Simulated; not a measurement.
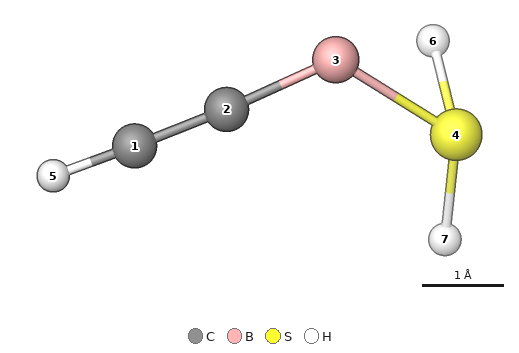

*The input geometry (ball-and-stick view, seen at a tilt; atoms are numbered from 1 in the order of the input).*

## Run report: C2H3BS, molecular dynamics (part 1 of 4)

- system: C2H3BS
- method: RKS B3LYP/def2-SVP

It belongs to a series of runs on one base structure; here: dynamics from the highest image of the converged band. Figures and captions count atoms from 1; the log counts them from 0 in places.

**Input**
```yaml
crystal:
  periodic: [false, false, false]
  atoms:
    - { symbol: C, position_ang: [-1.772471, -0.019881, -1.06095] }
    - { symbol: C, position_ang: [-0.993123, -0.1166, -0.118448] }
    - { symbol: B, position_ang: [-0.108324, -0.228627, 1.074259] }
    - { symbol: S, position_ang: [1.72552, -0.343352, 0.877276] }
    - { symbol: H, position_ang: [-2.479102, 0.064232, -1.866331] }
    - { symbol: H, position_ang: [1.2833, 0.83354, 1.537538] }
    - { symbol: H, position_ang: [2.344198, -0.189334, -0.443354] }
basis:
  gaussian: { orbitals: def2-SVP }
hamiltonian:
  xc: b3lyp
md:
  timestep: 0.5
  n_steps: 200
  ensemble: nve
  temperature: 300.0
  initial_velocities: maxwell_boltzmann
  seed: 11265
```

Launch command:
```bash
dft run input.yaml --threads 1 --pin off --max-ram 2048MiB --backend cpu --events-out ev --progress --plain --runs-dir out
```

**Log**
```
Engine: dft, aarch64-unknown-linux-gnu
Functional definition: B3LYP
  parameter a0 = 0.2
  parameter ax = 0.72
  parameter ac = 0.81
  exchange = (1 - a0 - ax)*slater_x + ax*b88_x + a0*exact_x
  correlation = (1 - ac)*vwn_rpa_c + ac*lyp_c
837 factors; integrals over basis functions are off by at most 3.5e-4 eV
mean field evaluation 1: about -13616.5922 eV, gradient 4.7e1 eV
mean field evaluation 2: about -13549.6143 eV, gradient 1.3e2 eV
mean field evaluation 4: about -13622.1418 eV, gradient 2.6e1 eV
mean field evaluation 8: about -13623.9741 eV, gradient 5.7e-1 eV
mean field evaluation 16: about -13624.0117 eV, gradient 1.2e-4 eV
mean field -13624.01169311 eV, -500.6731950350 hartree, gradient 4.3e-5 eV, S^2 0.000000; 0 other end points of the search recorded, 0 dependent functions left out
the calculation of the forces begins
reference -13624.01193250 eV, -500.6732038324 hartree; 18, 18 occupied and 57, 57 virtual orbitals, 837 factors
md step     0: t =     0.00 fs  T =   300.0 K  F+E_penalty+E_count = -13624.01169311 eV  E_kin = 0.193890 eV  conserved = -13623.81780311 eV  (30 SCF iters)
these checks for a lower state are left out or cut short: starts, cluster_reference, orbital_swaps, neighbouring_geometries, increment
837 factors; integrals over basis functions are off by at most 3.5e-4 eV
mean field -13624.00733966 eV, -500.6730350487 hartree, gradient 2.5e-5 eV, S^2 0.000000; 0 other end points of the search recorded, 0 dependent functions left out
the calculation of the forces begins
reference -13624.00757920 eV, -500.6730438515 hartree; 18, 18 occupied and 57, 57 virtual orbitals, 837 factors
md step     1: t =     0.50 fs  T =   293.5 K  F+E_penalty+E_count = -13624.00733966 eV  E_kin = 0.189664 eV  conserved = -13623.81767540 eV  (35 SCF iters)
[... from here on the SCF iterations and repeated set-up lines of each step are left out, up to the last step ...]
md step     2: t =     1.00 fs  T =   276.6 K  F+E_penalty+E_count = -13623.99620872 eV  E_kin = 0.178770 eV  conserved = -13623.81743857 eV  (35 SCF iters)
md step     3: t =     1.50 fs  T =   254.9 K  F+E_penalty+E_count = -13623.98189073 eV  E_kin = 0.164712 eV  conserved = -13623.81717874 eV  (35 SCF iters)
md step     4: t =     2.00 fs  T =   234.3 K  F+E_penalty+E_count = -13623.96842088 eV  E_kin = 0.151455 eV  conserved = -13623.81696573 eV  (29 SCF iters)
md step     5: t =     2.50 fs  T =   220.2 K  F+E_penalty+E_count = -13623.95915251 eV  E_kin = 0.142310 eV  conserved = -13623.81684268 eV  (28 SCF iters)
md step     6: t =     3.00 fs  T =   215.4 K  F+E_penalty+E_count = -13623.95603851 eV  E_kin = 0.139212 eV  conserved = -13623.81682691 eV  (30 SCF iters)
md step     7: t =     3.50 fs  T =   220.4 K  F+E_penalty+E_count = -13623.95933734 eV  E_kin = 0.142425 eV  conserved = -13623.81691212 eV  (28 SCF iters)
md step     8: t =     4.00 fs  T =   233.1 K  F+E_penalty+E_count = -13623.96771898 eV  E_kin = 0.150651 eV  conserved = -13623.81706812 eV  (28 SCF iters)
md step     9: t =     4.50 fs  T =   249.9 K  F+E_penalty+E_count = -13623.97876558 eV  E_kin = 0.161524 eV  conserved = -13623.81724137 eV  (35 SCF iters)
md step    10: t =     5.00 fs  T =   266.9 K  F+E_penalty+E_count = -13623.98984837 eV  E_kin = 0.172489 eV  conserved = -13623.81735956 eV  (34 SCF iters)
md step    11: t =     5.50 fs  T =   281.5 K  F+E_penalty+E_count = -13623.99926734 eV  E_kin = 0.181915 eV  conserved = -13623.81735202 eV  (34 SCF iters)
md step    12: t =     6.00 fs  T =   294.2 K  F+E_penalty+E_count = -13624.00732083 eV  E_kin = 0.190135 eV  conserved = -13623.81718560 eV  (34 SCF iters)
md step    13: t =     6.50 fs  T =   309.2 K  F+E_penalty+E_count = -13624.01675663 eV  E_kin = 0.199858 eV  conserved = -13623.81689909 eV  (33 SCF iters)
md step    14: t =     7.00 fs  T =   333.4 K  F+E_penalty+E_count = -13624.03210869 eV  E_kin = 0.215504 eV  conserved = -13623.81660480 eV  (34 SCF iters)
md step    15: t =     7.50 fs  T =   373.7 K  F+E_penalty+E_count = -13624.05797063 eV  E_kin = 0.241543 eV  conserved = -13623.81642747 eV  (34 SCF iters)
md step    16: t =     8.00 fs  T =   434.4 K  F+E_penalty+E_count = -13624.09713526 eV  E_kin = 0.280722 eV  conserved = -13623.81641365 eV  (34 SCF iters)
md step    17: t =     8.50 fs  T =   515.9 K  F+E_penalty+E_count = -13624.14993221 eV  E_kin = 0.333447 eV  conserved = -13623.81648512 eV  (34 SCF iters)
md step    18: t =     9.00 fs  T =   617.3 K  F+E_penalty+E_count = -13624.21542022 eV  E_kin = 0.398933 eV  conserved = -13623.81648735 eV  (29 SCF iters)
md step    19: t =     9.50 fs  T =   738.8 K  F+E_penalty+E_count = -13624.29375103 eV  E_kin = 0.477465 eV  conserved = -13623.81628611 eV  (33 SCF iters)
md step    20: t =    10.00 fs  T =   885.7 K  F+E_penalty+E_count = -13624.38825753 eV  E_kin = 0.572414 eV  conserved = -13623.81584382 eV  (34 SCF iters)
md step    21: t =    10.50 fs  T =  1069.0 K  F+E_penalty+E_count = -13624.50612956 eV  E_kin = 0.690898 eV  conserved = -13623.81523200 eV  (33 SCF iters)
md step    22: t =    11.00 fs  T =  1304.1 K  F+E_penalty+E_count = -13624.65743329 eV  E_kin = 0.842828 eV  conserved = -13623.81460548 eV  (33 SCF iters)
md step    23: t =    11.50 fs  T =  1607.1 K  F+E_penalty+E_count = -13624.85284735 eV  E_kin = 1.038678 eV  conserved = -13623.81416903 eV  (33 SCF iters)
md step    24: t =    12.00 fs  T =  1990.6 K  F+E_penalty+E_count = -13625.10064143 eV  E_kin = 1.286495 eV  conserved = -13623.81414617 eV  (33 SCF iters)
md step    25: t =    12.50 fs  T =  2458.1 K  F+E_penalty+E_count = -13625.40339550 eV  E_kin = 1.588662 eV  conserved = -13623.81473362 eV  (33 SCF iters)
md step    26: t =    13.00 fs  T =  3000.3 K  F+E_penalty+E_count = -13625.75513224 eV  E_kin = 1.939118 eV  conserved = -13623.81601431 eV  (33 SCF iters)
md step    27: t =    13.50 fs  T =  3593.1 K  F+E_penalty+E_count = -13626.14004484 eV  E_kin = 2.322210 eV  conserved = -13623.81783482 eV  (32 SCF iters)
md step    28: t =    14.00 fs  T =  4200.4 K  F+E_penalty+E_count = -13626.53445322 eV  E_kin = 2.714731 eV  conserved = -13623.81972184 eV  (32 SCF iters)
md step    29: t =    14.50 fs  T =  4784.1 K  F+E_penalty+E_count = -13626.91299217 eV  E_kin = 3.091977 eV  conserved = -13623.82101529 eV  (32 SCF iters)
md step    30: t =    15.00 fs  T =  5316.2 K  F+E_penalty+E_count = -13627.25717517 eV  E_kin = 3.435829 eV  conserved = -13623.82134592 eV  (32 SCF iters)
md step    31: t =    15.50 fs  T =  5785.3 K  F+E_penalty+E_count = -13627.56020816 eV  E_kin = 3.739024 eV  conserved = -13623.82118405 eV  (32 SCF iters)
md step    32: t =    16.00 fs  T =  6189.1 K  F+E_penalty+E_count = -13627.82161234 eV  E_kin = 3.999986 eV  conserved = -13623.82162622 eV  (32 SCF iters)
md step    33: t =    16.50 fs  T =  6516.1 K  F+E_penalty+E_count = -13628.03460380 eV  E_kin = 4.211383 eV  conserved = -13623.82322080 eV  (32 SCF iters)
md step    34: t =    17.00 fs  T =  6738.0 K  F+E_penalty+E_count = -13628.17999833 eV  E_kin = 4.354792 eV  conserved = -13623.82520678 eV  (32 SCF iters)
md step    35: t =    17.50 fs  T =  6821.4 K  F+E_penalty+E_count = -13628.23501323 eV  E_kin = 4.408673 eV  conserved = -13623.82634064 eV  (32 SCF iters)
md step    36: t =    18.00 fs  T =  6748.7 K  F+E_penalty+E_count = -13628.18774192 eV  E_kin = 4.361679 eV  conserved = -13623.82606287 eV  (28 SCF iters)
md step    37: t =    18.50 fs  T =  6528.0 K  F+E_penalty+E_count = -13628.04370711 eV  E_kin = 4.219024 eV  conserved = -13623.82468281 eV  (32 SCF iters)
md step    38: t =    19.00 fs  T =  6187.9 K  F+E_penalty+E_count = -13627.82208031 eV  E_kin = 3.999257 eV  conserved = -13623.82282294 eV  (31 SCF iters)
md step    39: t =    19.50 fs  T =  5766.6 K  F+E_penalty+E_count = -13627.54793080 eV  E_kin = 3.726951 eV  conserved = -13623.82097993 eV  (31 SCF iters)
md step    40: t =    20.00 fs  T =  5301.7 K  F+E_penalty+E_count = -13627.24592538 eV  E_kin = 3.426512 eV  conserved = -13623.81941313 eV  (31 SCF iters)
md step    41: t =    20.50 fs  T =  4825.6 K  F+E_penalty+E_count = -13626.93696312 eV  E_kin = 3.118756 eV  conserved = -13623.81820749 eV  (31 SCF iters)
md step    42: t =    21.00 fs  T =  4362.8 K  F+E_penalty+E_count = -13626.63703288 eV  E_kin = 2.819675 eV  conserved = -13623.81735773 eV  (31 SCF iters)
md step    43: t =    21.50 fs  T =  3930.7 K  F+E_penalty+E_count = -13626.35723010 eV  E_kin = 2.540406 eV  conserved = -13623.81682438 eV  (31 SCF iters)
md step    44: t =    22.00 fs  T =  3539.6 K  F+E_penalty+E_count = -13626.10422963 eV  E_kin = 2.287670 eV  conserved = -13623.81655961 eV  (32 SCF iters)
md step    45: t =    22.50 fs  T =  3194.2 K  F+E_penalty+E_count = -13625.88090374 eV  E_kin = 2.064392 eV  conserved = -13623.81651194 eV  (32 SCF iters)
md step    46: t =    23.00 fs  T =  2894.0 K  F+E_penalty+E_count = -13625.68701777 eV  E_kin = 1.870392 eV  conserved = -13623.81662528 eV  (32 SCF iters)
md step    47: t =    23.50 fs  T =  2635.4 K  F+E_penalty+E_count = -13625.52006085 eV  E_kin = 1.703231 eV  conserved = -13623.81682945 eV  (33 SCF iters)
md step    48: t =    24.00 fs  T =  2412.6 K  F+E_penalty+E_count = -13625.37632365 eV  E_kin = 1.559287 eV  conserved = -13623.81703650 eV  (33 SCF iters)
md step    49: t =    24.50 fs  T =  2220.5 K  F+E_penalty+E_count = -13625.25224985 eV  E_kin = 1.435098 eV  conserved = -13623.81715233 eV  (32 SCF iters)
md step    50: t =    25.00 fs  T =  2055.9 K  F+E_penalty+E_count = -13625.14585386 eV  E_kin = 1.328745 eV  conserved = -13623.81710880 eV  (33 SCF iters)
md step    51: t =    25.50 fs  T =  1919.8 K  F+E_penalty+E_count = -13625.05767902 eV  E_kin = 1.240767 eV  conserved = -13623.81691243 eV  (33 SCF iters)
md step    52: t =    26.00 fs  T =  1816.4 K  F+E_penalty+E_count = -13624.99059802 eV  E_kin = 1.173930 eV  conserved = -13623.81666817 eV  (33 SCF iters)
md step    53: t =    26.50 fs  T =  1750.9 K  F+E_penalty+E_count = -13624.94815409 eV  E_kin = 1.131618 eV  conserved = -13623.81653627 eV  (32 SCF iters)
md step    54: t =    27.00 fs  T =  1726.0 K  F+E_penalty+E_count = -13624.93213790 eV  E_kin = 1.115511 eV  conserved = -13623.81662646 eV  (30 SCF iters)
md step    55: t =    27.50 fs  T =  1739.2 K  F+E_penalty+E_count = -13624.94096753 eV  E_kin = 1.124057 eV  conserved = -13623.81691028 eV  (33 SCF iters)
md step    56: t =    28.00 fs  T =  1783.8 K  F+E_penalty+E_count = -13624.97013446 eV  E_kin = 1.152899 eV  conserved = -13623.81723555 eV  (33 SCF iters)
md step    57: t =    28.50 fs  T =  1852.2 K  F+E_penalty+E_count = -13625.01449316 eV  E_kin = 1.197060 eV  conserved = -13623.81743344 eV  (34 SCF iters)
md step    58: t =    29.00 fs  T =  1939.4 K  F+E_penalty+E_count = -13625.07085479 eV  E_kin = 1.253436 eV  conserved = -13623.81741831 eV  (34 SCF iters)
md step    59: t =    29.50 fs  T =  2045.7 K  F+E_penalty+E_count = -13625.13937653 eV  E_kin = 1.322157 eV  conserved = -13623.81721941 eV  (34 SCF iters)
md step    60: t =    30.00 fs  T =  2175.9 K  F+E_penalty+E_count = -13625.22322976 eV  E_kin = 1.406279 eV  conserved = -13623.81695102 eV  (34 SCF iters)
md step    61: t =    30.50 fs  T =  2336.6 K  F+E_penalty+E_count = -13625.32693712 eV  E_kin = 1.510164 eV  conserved = -13623.81677266 eV  (34 SCF iters)
md step    62: t =    31.00 fs  T =  2533.1 K  F+E_penalty+E_count = -13625.45399120 eV  E_kin = 1.637118 eV  conserved = -13623.81687299 eV  (34 SCF iters)
md step    63: t =    31.50 fs  T =  2764.4 K  F+E_penalty+E_count = -13625.60408554 eV  E_kin = 1.786608 eV  conserved = -13623.81747712 eV  (33 SCF iters)
md step    64: t =    32.00 fs  T =  3018.8 K  F+E_penalty+E_count = -13625.76991606 eV  E_kin = 1.951041 eV  conserved = -13623.81887547 eV  (33 SCF iters)
md step    65: t =    32.50 fs  T =  3267.7 K  F+E_penalty+E_count = -13625.93332002 eV  E_kin = 2.111908 eV  conserved = -13623.82141156 eV  (33 SCF iters)
md step    66: t =    33.00 fs  T =  3459.5 K  F+E_penalty+E_count = -13626.06117955 eV  E_kin = 2.235881 eV  conserved = -13623.82529902 eV  (34 SCF iters)
md step    67: t =    33.50 fs  T =  3518.9 K  F+E_penalty+E_count = -13626.10426509 eV  E_kin = 2.274295 eV  conserved = -13623.82997013 eV  (34 SCF iters)
md step    68: t =    34.00 fs  T =  3366.6 K  F+E_penalty+E_count = -13626.00866742 eV  E_kin = 2.175860 eV  conserved = -13623.83280730 eV  (34 SCF iters)
md step    69: t =    34.50 fs  T =  2982.2 K  F+E_penalty+E_count = -13625.75608708 eV  E_kin = 1.927417 eV  conserved = -13623.82867031 eV  (33 SCF iters)
md step    70: t =    35.00 fs  T =  2503.0 K  F+E_penalty+E_count = -13625.43249046 eV  E_kin = 1.617668 eV  conserved = -13623.81482296 eV  (32 SCF iters)
md step    71: t =    35.50 fs  T =  2238.6 K  F+E_penalty+E_count = -13625.24841380 eV  E_kin = 1.446786 eV  conserved = -13623.80162810 eV  (32 SCF iters)
md step    72: t =    36.00 fs  T =  2444.6 K  F+E_penalty+E_count = -13625.38573046 eV  E_kin = 1.579942 eV  conserved = -13623.80578890 eV  (28 SCF iters)
md step    73: t =    36.50 fs  T =  3038.7 K  F+E_penalty+E_count = -13625.78659256 eV  E_kin = 1.963906 eV  conserved = -13623.82268618 eV  (32 SCF iters)
md step    74: t =    37.00 fs  T =  3678.9 K  F+E_penalty+E_count = -13626.21194006 eV  E_kin = 2.377645 eV  conserved = -13623.83429486 eV  (33 SCF iters)
md step    75: t =    37.50 fs  T =  4087.9 K  F+E_penalty+E_count = -13626.47732724 eV  E_kin = 2.641995 eV  conserved = -13623.83533265 eV  (33 SCF iters)
md step    76: t =    38.00 fs  T =  4195.7 K  F+E_penalty+E_count = -13626.54247235 eV  E_kin = 2.711663 eV  conserved = -13623.83080956 eV  (32 SCF iters)
md step    77: t =    38.50 fs  T =  4067.5 K  F+E_penalty+E_count = -13626.45437792 eV  E_kin = 2.628848 eV  conserved = -13623.82552957 eV  (32 SCF iters)
md step    78: t =    39.00 fs  T =  3803.6 K  F+E_penalty+E_count = -13626.27965441 eV  E_kin = 2.458244 eV  conserved = -13623.82141010 eV  (34 SCF iters)
md step    79: t =    39.50 fs  T =  3488.8 K  F+E_penalty+E_count = -13626.07347462 eV  E_kin = 2.254798 eV  conserved = -13623.81867690 eV  (33 SCF iters)
md step    80: t =    40.00 fs  T =  3181.9 K  F+E_penalty+E_count = -13625.87348745 eV  E_kin = 2.056442 eV  conserved = -13623.81704549 eV  (33 SCF iters)
md step    81: t =    40.50 fs  T =  2918.4 K  F+E_penalty+E_count = -13625.70238277 eV  E_kin = 1.886170 eV  conserved = -13623.81621251 eV  (34 SCF iters)
md step    82: t =    41.00 fs  T =  2716.4 K  F+E_penalty+E_count = -13625.57157953 eV  E_kin = 1.755629 eV  conserved = -13623.81595051 eV  (34 SCF iters)
md step    83: t =    41.50 fs  T =  2581.0 K  F+E_penalty+E_count = -13625.48420867 eV  E_kin = 1.668123 eV  conserved = -13623.81608586 eV  (33 SCF iters)
md step    84: t =    42.00 fs  T =  2508.2 K  F+E_penalty+E_count = -13625.43753320 eV  E_kin = 1.621071 eV  conserved = -13623.81646184 eV  (33 SCF iters)
md step    85: t =    42.50 fs  T =  2488.5 K  F+E_penalty+E_count = -13625.42524666 eV  E_kin = 1.608324 eV  conserved = -13623.81692299 eV  (34 SCF iters)
md step    86: t =    43.00 fs  T =  2510.5 K  F+E_penalty+E_count = -13625.43983334 eV  E_kin = 1.622510 eV  conserved = -13623.81732302 eV  (33 SCF iters)
md step    87: t =    43.50 fs  T =  2564.2 K  F+E_penalty+E_count = -13625.47482478 eV  E_kin = 1.657274 eV  conserved = -13623.81755045 eV  (34 SCF iters)
md step    88: t =    44.00 fs  T =  2644.2 K  F+E_penalty+E_count = -13625.52650157 eV  E_kin = 1.708936 eV  conserved = -13623.81756594 eV  (32 SCF iters)
md step    89: t =    44.50 fs  T =  2749.6 K  F+E_penalty+E_count = -13625.59447731 eV  E_kin = 1.777054 eV  conserved = -13623.81742343 eV  (29 SCF iters)
md step    90: t =    45.00 fs  T =  2883.5 K  F+E_penalty+E_count = -13625.68086348 eV  E_kin = 1.863614 eV  conserved = -13623.81724998 eV  (33 SCF iters)
md step    91: t =    45.50 fs  T =  3049.9 K  F+E_penalty+E_count = -13625.78835302 eV  E_kin = 1.971174 eV  conserved = -13623.81717901 eV  (33 SCF iters)
md step    92: t =    46.00 fs  T =  3250.7 K  F+E_penalty+E_count = -13625.91822675 eV  E_kin = 2.100948 eV  conserved = -13623.81727840 eV  (32 SCF iters)
md step    93: t =    46.50 fs  T =  3484.1 K  F+E_penalty+E_count = -13626.06932775 eV  E_kin = 2.251790 eV  conserved = -13623.81753754 eV  (32 SCF iters)
md step    94: t =    47.00 fs  T =  3744.8 K  F+E_penalty+E_count = -13626.23821525 eV  E_kin = 2.420290 eV  conserved = -13623.81792548 eV  (32 SCF iters)
md step    95: t =    47.50 fs  T =  4024.8 K  F+E_penalty+E_count = -13626.41967451 eV  E_kin = 2.601207 eV  conserved = -13623.81846718 eV  (32 SCF iters)
md step    96: t =    48.00 fs  T =  4312.5 K  F+E_penalty+E_count = -13626.60644486 eV  E_kin = 2.787163 eV  conserved = -13623.81928186 eV  (32 SCF iters)
md step    97: t =    48.50 fs  T =  4590.9 K  F+E_penalty+E_count = -13626.78761381 eV  E_kin = 2.967075 eV  conserved = -13623.82053841 eV  (32 SCF iters)
md step    98: t =    49.00 fs  T =  4833.6 K  F+E_penalty+E_count = -13626.94628644 eV  E_kin = 3.123961 eV  conserved = -13623.82232587 eV  (32 SCF iters)
md step    99: t =    49.50 fs  T =  5003.9 K  F+E_penalty+E_count = -13627.05844504 eV  E_kin = 3.234033 eV  conserved = -13623.82441193 eV  (32 SCF iters)
md step   100: t =    50.00 fs  T =  5060.2 K  F+E_penalty+E_count = -13627.09637603 eV  E_kin = 3.270409 eV  conserved = -13623.82596656 eV  (32 SCF iters)
md step   101: t =    50.50 fs  T =  4974.1 K  F+E_penalty+E_count = -13627.04029751 eV  E_kin = 3.214729 eV  conserved = -13623.82556835 eV  (32 SCF iters)
md step   102: t =    51.00 fs  T =  4757.8 K  F+E_penalty+E_count = -13626.89718289 eV  E_kin = 3.074969 eV  conserved = -13623.82221426 eV  (32 SCF iters)
md step   103: t =    51.50 fs  T =  4479.9 K  F+E_penalty+E_count = -13626.71258204 eV  E_kin = 2.895344 eV  conserved = -13623.81723808 eV  (32 SCF iters)
md step   104: t =    52.00 fs  T =  4234.8 K  F+E_penalty+E_count = -13626.55147966 eV  E_kin = 2.736970 eV  conserved = -13623.81450959 eV  (33 SCF iters)
md step   105: t =    52.50 fs  T =  4073.0 K  F+E_penalty+E_count = -13626.44879804 eV  E_kin = 2.632352 eV  conserved = -13623.81644654 eV  (32 SCF iters)
md step   106: t =    53.00 fs  T =  3958.7 K  F+E_penalty+E_count = -13626.37935355 eV  E_kin = 2.558520 eV  conserved = -13623.82083317 eV  (32 SCF iters)
md step   107: t =    53.50 fs  T =  3808.2 K  F+E_penalty+E_count = -13626.28509717 eV  E_kin = 2.461252 eV  conserved = -13623.82384566 eV  (32 SCF iters)
```

The B3LYP/def2-SVP dynamics run behind this (7 atoms in its input) needed 8 min of wall time on one thread of Arm Neoverse V1, with a peak memory of 0.15 GiB. The host was shared with other jobs. The program was a development build.
